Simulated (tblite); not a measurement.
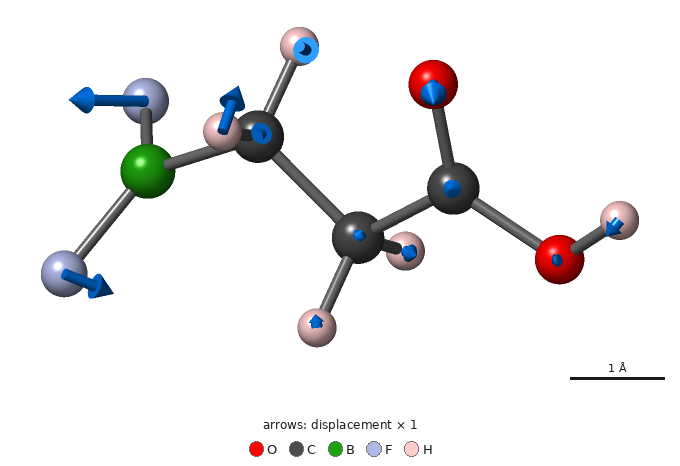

A relaxation of C₃H₅BF₂O₂. The starting structure is drawn; blue arrows show the displacements, at their true length. The two geometries are superimposed by the best rigid fit.

A ball-and-stick model, seen at a tilt.

The calculation used GFN2-xTB geometry optimisation, gas phase in tblite 0.8.0. 

Describe the change and its energy.

Answer. Over 80 geometry steps the energy falls by 121.7 kJ/mol. The atom that moves furthest after the best rigid fit is an F atom (1.04 Å). By element the largest moves are F 1.04 Å, H 0.63 Å, O 0.47 Å, C 0.28 Å, B 0.05 Å. Near-neighbour distances that change, for instance: B–F 1.465 → 1.317 Å, B–F 1.434 → 1.318 Å, C–O 1.403 → 1.338 Å, C–O 1.256 → 1.200 Å. Bond angles that change, for instance: O–C–C 119.9° → 111.5°, O–C–C 117.9° → 125.7°, C–C–C 103.9° → 111.7°. Among other motions, groups turn about B–C by about 55°.

Run time: a run of the GFN2-xTB geometry optimisation behind this (13 atoms in its input) needed 0.47 s of wall time on one thread of AMD EPYC 7R43, with a peak memory of 0.18 GiB. The host was shared with other jobs, which can slow a run.
